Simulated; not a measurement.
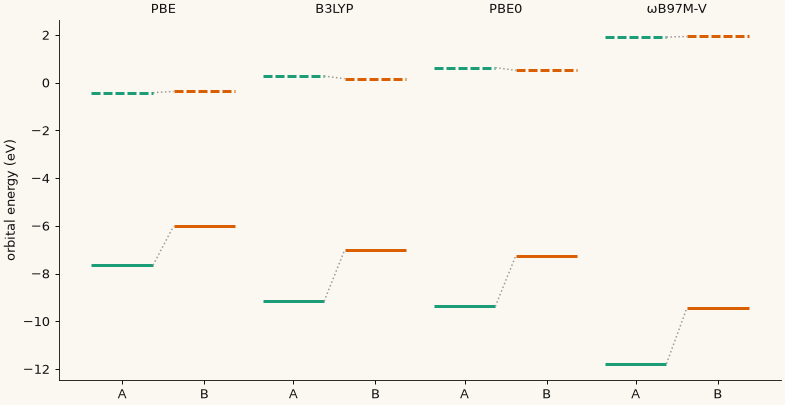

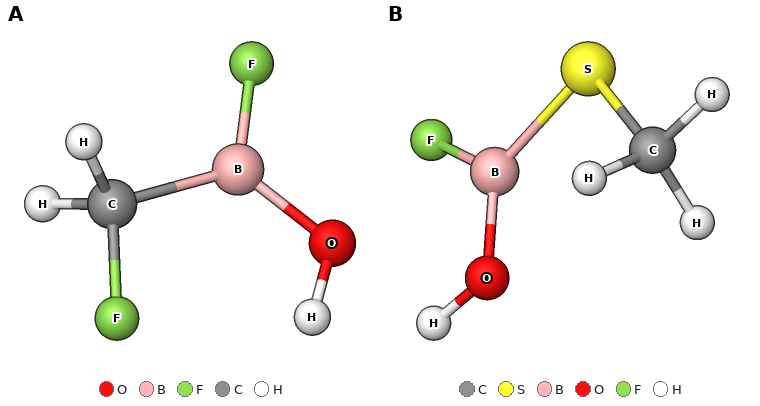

One change: A, CH₃BF₂O (SMILES OB(F)CF), becomes B, CH₄BFOS (SMILES CSB(O)F). CH₂F (bound through C) on B is replaced by CH₃S (bound through S). HOMO (solid) and LUMO (dashed) computed in def2-TZVPP at PBE0-D4/def2-TZVP geometries, both minima by their frequencies, gas phase. Empty levels above zero depend strongly on the basis.

What does the change do to HOMO and LUMO?

Answer. PBE: the HOMO rises by 1.63 eV, the LUMO rises by 0.05 eV, and the separation goes from 7.23 to 5.65 eV. B3LYP: the HOMO rises by 2.15 eV, the LUMO falls by 0.11 eV, and the separation goes from 9.44 to 7.18 eV. PBE0: the HOMO rises by 2.13 eV, the LUMO falls by 0.12 eV, and the separation goes from 10.01 to 7.76 eV. ωB97M-V: the HOMO rises by 2.35 eV, the LUMO rises by 0.03 eV, and the separation goes from 13.68 to 11.36 eV.

Do the functionals agree on the effect?

Answer. Not on every direction; the HOMO shift lies between 1.63 and 2.35 eV and the LUMO shift between −0.12 and 0.05 eV, while the separations themselves differ by up to 6.5 eV between functionals.

Known limits of this run: one conformer of each flexible molecule.
